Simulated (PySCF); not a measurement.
# C5H3F3: one change and its effect

System: C5H3F3.
Method of run 1: GIAO PBE0/STO-3G NMR shielding, non-relativistic, gas phase (PySCF 2.14.0).

The geometry comes from this level: PBE0-D3(BJ)/def2-SVP. Text and figures count atoms from 1; the logs count them from 0 in places.

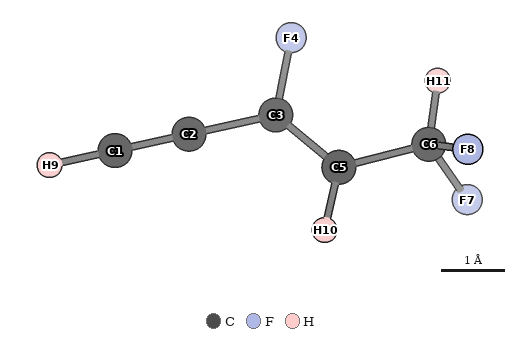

The structure (ball-and-stick view, seen at a tilt; atoms are numbered from 1 in the order of the input). Bond lengths as drawn: C–C 1.21 to 1.49 Å, C–F 1.34 to 1.35 Å and C–H 1.08 to 1.10 Å.

Input file, run 1:
```
{"job": {"kind": "nmr", "xc": "PBE0", "basis": "STO-3G", "pop": true}, "charge": 0, "multiplicity": 1}
C      3.068622     0.202210     0.173204
C      1.893498     0.141636     0.462743
C      0.513192     0.068317     0.805567
F      0.270697     0.154996     2.115815
C     -0.491790    -0.071138    -0.067229
C     -1.921474    -0.140607     0.338038
F     -2.472505    -1.289784    -0.119694
F     -2.607339     0.881479    -0.226135
H      4.110882     0.256758    -0.085226
H     -0.267193    -0.133833    -1.133376
H     -2.058759    -0.095606     1.429994
```

The first line tells a small driver script what to run in PySCF; the rest is the geometry in Å.

Launched with:
```bash
OMP_NUM_THREADS=1 python <driver script> task.json out
```

Hardware: 1 CPU thread, shared host.

Output (run 1):
```
coarse grid: 10552 points
cycle   1  E = -484.4695713686  dE =  1.484e+00  |g| = 6.727e-01  |ddm| = 4.796e+00
cycle   2  E = -484.4750994107  dE = -5.528e-03  |g| = 7.212e-01  |ddm| = 1.836e+00
cycle   3  E = -484.6290045233  dE = -1.539e-01  |g| = 3.262e-02  |ddm| = 9.096e-01
cycle   4  E = -484.6291523136  dE = -1.478e-04  |g| = 2.733e-02  |ddm| = 6.859e-02
cycle   5  E = -484.6293212216  dE = -1.689e-04  |g| = 1.221e-02  |ddm| = 3.643e-02
cycle   6  E = -484.6293593190  dE = -3.810e-05  |g| = 3.349e-03  |ddm| = 1.510e-02
cycle   7  E = -484.6293623249  dE = -3.006e-06  |g| = 1.125e-03  |ddm| = 4.515e-03
final grid: 106968 points
cycle   8  E = -484.5788441362  dE = -8.441e-06  |g| = 3.428e-03  |ddm| = 1.259e-02
cycle   9  E = -484.5788431751  dE =  9.610e-07  |g| = 3.892e-03  |ddm| = 9.220e-03
cycle  10  E = -484.5788475328  dE = -4.358e-06  |g| = 1.089e-03  |ddm| = 5.547e-03
cycle  11  E = -484.5788478770  dE = -3.443e-07  |g| = 1.857e-04  |ddm| = 1.318e-03
cycle  12  E = -484.5788478840  dE = -6.948e-09  |g| = 9.245e-05  |ddm| = 2.708e-04
cycle  13  E = -484.5788478866  dE = -2.566e-09  |g| = 1.831e-05  |ddm| = 1.340e-04
cycle  14  E = -484.5788478867  dE = -1.157e-10  |g| = 4.639e-06  |ddm| = 3.004e-05
converged SCF energy = -484.5788478867

GIAO shielding tensors (ppm)
atom      isotropic    diamagn.    paramagn.     s11        s22        s33       span
  0 C      155.254     264.288    -109.034    119.363    127.043    219.356     99.993
  1 C      175.705     264.529     -88.823    111.457    120.784    294.874    183.417
  2 C      117.877     255.660    -137.782     58.592    132.472    162.569    103.977
  3 F      310.335     452.151    -141.816    209.831    226.525    494.649    284.819
  4 C      137.469     255.309    -117.840     49.335    151.264    211.809    162.474
  5 C      151.369     250.176     -98.807    114.527    156.110    183.469     68.942
  6 F      413.254     452.183     -38.929    367.408    407.199    465.155     97.746
  7 F      412.502     452.305     -39.803    366.329    406.183    464.994     98.665
  8 H       28.992      30.052      -1.060     25.091     25.457     36.429     11.338
  9 H       27.282      32.728      -5.446     24.171     27.144     30.530      6.359
 10 H       28.734      29.084      -0.350     24.239     29.075     32.887      8.649
```

Run 2 used a changed input.

The two runs side by side:

```tsv
quantity	run 1	run 2
outcome	converged	converged
total energy (hartree)	−484.578848	−491.311648
HOMO (eV)	−4.96	−7.83
LUMO (eV)	1.72	−1.75
dipole moment (D)	1.34	2.57
shielding of C1 (ppm)	155.3	112.7
shielding of C2 (ppm)	175.7	123.8
shielding of C3 (ppm)	117.9	51.6
shielding of C5 (ppm)	137.5	80.3
shielding of C6 (ppm)	151.4	88.2
shielding of F7 (ppm)	413.3	316.5
shielding of F8 (ppm)	412.5	315.3
SCF iterations	14	15
basis functions	43	211
wall time (shared host)	3.6 s	28 s
```

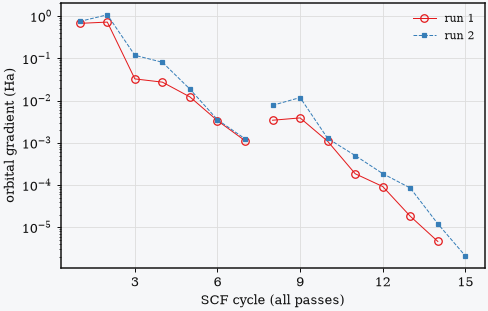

Convergence of the two runs: orbital gradient against the SCF cycle. A break in a curve parts two SCF passes (coarse and final grid). Run 1 takes 14 cycles in all, and run 2 takes 15.

Which change of the input explains these differences?

The change (lines with − go, lines with + come):
```diff
-"basis": "STO-3G"
+"basis": "aug-cc-pVDZ"
```

The total energy of run 2 is 4224.9 kcal/mol lower, which measures the change of settings and not a stability. The HOMO goes from −4.96 to −7.83 eV. The LUMO goes from 1.72 to −1.75 eV. The dipole moment goes from 1.34 to 2.57 D. Of all shieldings, the largest change is that of F8, by −97.2 ppm. Diffuse functions give room to the loosely bound empty orbitals, which lowers the LUMO. The SCF takes 15 iterations against 14. The basis functions go from 43 to 211.

Output (run 2):
```
coarse grid: 10552 points
cycle   1  E = -491.1989900859  dE =  1.288e+00  |g| = 7.496e-01  |ddm| = 1.400e+01
cycle   2  E = -491.1069504895  dE =  9.204e-02  |g| = 1.072e+00  |ddm| = 3.282e+00
cycle   3  E = -491.2991101107  dE = -1.922e-01  |g| = 1.181e-01  |ddm| = 1.948e+00
cycle   4  E = -491.3009466368  dE = -1.837e-03  |g| = 8.072e-02  |ddm| = 3.497e-01
cycle   5  E = -491.3025337154  dE = -1.587e-03  |g| = 1.867e-02  |ddm| = 1.989e-01
cycle   6  E = -491.3026146819  dE = -8.097e-05  |g| = 3.518e-03  |ddm| = 6.644e-02
cycle   7  E = -491.3026172314  dE = -2.550e-06  |g| = 1.247e-03  |ddm| = 1.400e-02
final grid: 106968 points
cycle   8  E = -491.3116351663  dE = -3.795e-05  |g| = 7.735e-03  |ddm| = 2.746e-01
cycle   9  E = -491.3116211568  dE =  1.401e-05  |g| = 1.180e-02  |ddm| = 5.435e-02
cycle  10  E = -491.3116475100  dE = -2.635e-05  |g| = 1.274e-03  |ddm| = 2.247e-02
cycle  11  E = -491.3116478766  dE = -3.667e-07  |g| = 5.002e-04  |ddm| = 5.577e-03
cycle  12  E = -491.3116479334  dE = -5.679e-08  |g| = 1.869e-04  |ddm| = 1.364e-03
cycle  13  E = -491.3116479405  dE = -7.118e-09  |g| = 8.526e-05  |ddm| = 4.617e-04
cycle  14  E = -491.3116479423  dE = -1.710e-09  |g| = 1.214e-05  |ddm| = 2.059e-04
cycle  15  E = -491.3116479423  dE = -3.240e-11  |g| = 2.105e-06  |ddm| = 3.256e-05
converged SCF energy = -491.3116479423

GIAO shielding tensors (ppm)
atom      isotropic    diamagn.    paramagn.     s11        s22        s33       span
  0 C      112.692     234.625    -121.933     57.573     66.963    213.540    155.967
  1 C      123.844     288.635    -164.791     34.955     38.295    298.283    263.328
  2 C       51.595     237.028    -185.433    -30.282     84.510    100.557    130.839
  3 F      297.456     478.017    -180.561    213.032    288.484    390.852    177.820
  4 C       80.311     211.790    -131.478    -15.496    105.099    151.331    166.827
  5 C       88.222     236.818    -148.596     67.891     86.150    110.624     42.734
  6 F      316.476     474.496    -158.020    215.043    342.887    391.498    176.455
  7 F      315.326     474.062    -158.735    213.385    341.767    390.828    177.443
  8 H       28.196      32.812      -4.616     24.467     24.622     35.498     11.031
  9 H       25.710      28.939      -3.229     23.323     24.313     29.495      6.173
 10 H       24.640      35.520     -10.880     22.813     23.822     27.287      4.474
```

Hardware for the timed runs behind this: one thread of Arm Neoverse V1. The machines were shared with other jobs.
